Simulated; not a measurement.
```cif
data_structure
_symmetry_space_group_name_H-M 'P 1'
_symmetry_Int_Tables_number 1
_cell_length_a 7.3947
_cell_length_b 2.8508
_cell_length_c 7.4236
_cell_angle_alpha 90.000
_cell_angle_beta 119.680
_cell_angle_gamma 90.000
_cell_volume 135.97
loop_
_atom_site_label
_atom_site_type_symbol
_atom_site_fract_x
_atom_site_fract_y
_atom_site_fract_z
_atom_site_occupancy
Si1 Si 0.82764 0.50000 0.58981 1
Si2 Si 0.23304 0.00000 0.82236 1
Si3 Si 0.60377 0.00000 0.78516 1
Si4 Si 0.40801 0.50000 0.22635 1
C1 C 0.77467 0.50000 0.19415 1
Si5 Si 0.15885 0.00000 0.39656 1
N1 N 0.67572 0.50000 0.32087 1
N2 N 0.33295 0.00000 0.65975 1
N3 N 0.67825 0.50000 0.70854 1
N4 N 0.97053 0.00000 0.66280 1
N5 N 0.70930 0.00000 0.05513 1
N6 N 0.29733 0.50000 0.96512 1
N7 N 0.32791 0.00000 0.29689 1
N8 N 0.00203 0.50000 0.31652 1
```

Space group Pm; a cell that goes back to a database of computed crystals (as listed there, or changed since), not necessarily the ambient phase; started from the beta-nitride host prototype, which need not be the ambient phase; not relaxed (largest force 0.4 eV/Å).

These are results of DFT, PBE0, plane waves, PAW, not measurements.

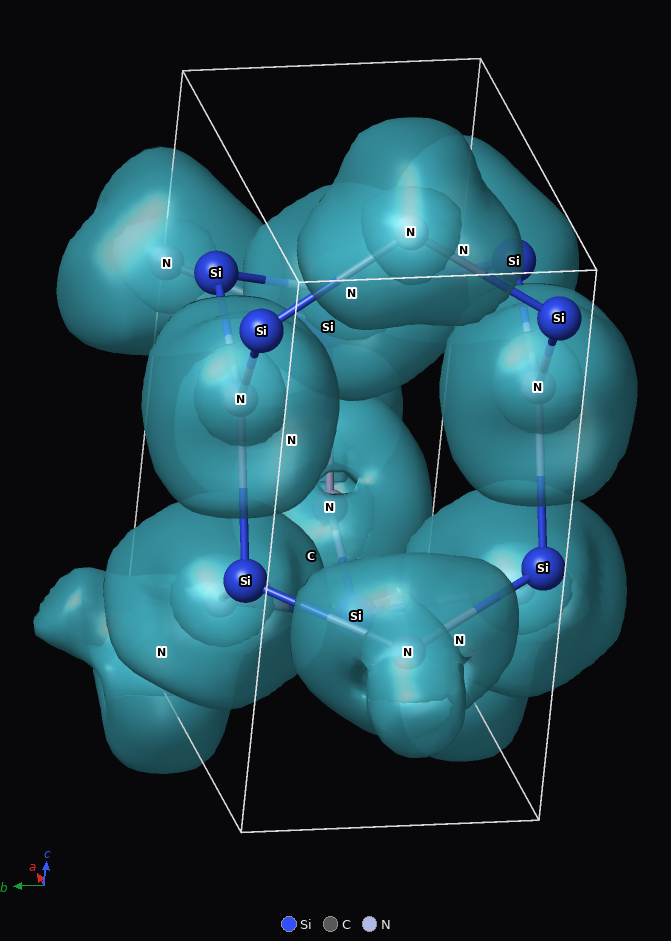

Si$_{5}$CN$_{8}$. Isosurface of the ELF at 0.7 (cyan), seen at an oblique angle. Core shells and regions of very low density are left out. Sticks mark near contacts.

Core electrons are frozen (PAW), and the valence fields are smoothed inside the atomic spheres.

Question: Identify the bonds, lone pairs and shells in this picture.

Answer: At this value the surface marks out eight regions on N in which the atom's valence shell and bonds are merged, counted in one cell of 14 atoms. Any copies at cell faces, edges or corners count once.

Values along some short contacts:
C–N (1.45 Å): the ELF peaks at about 0.90 between the atoms; a covalent bond. Si–N (1.69 Å): the ELF peaks at about 0.90 between the atoms, as expected for a shared but strongly polarised pair.

The PBE0 single point behind this (14 atoms in its input) needed 92 s on one NVIDIA H100 GPU, with 2 threads of AMD EPYC 7R13 (Zen 3). The machine was shared, and the program was a development build.
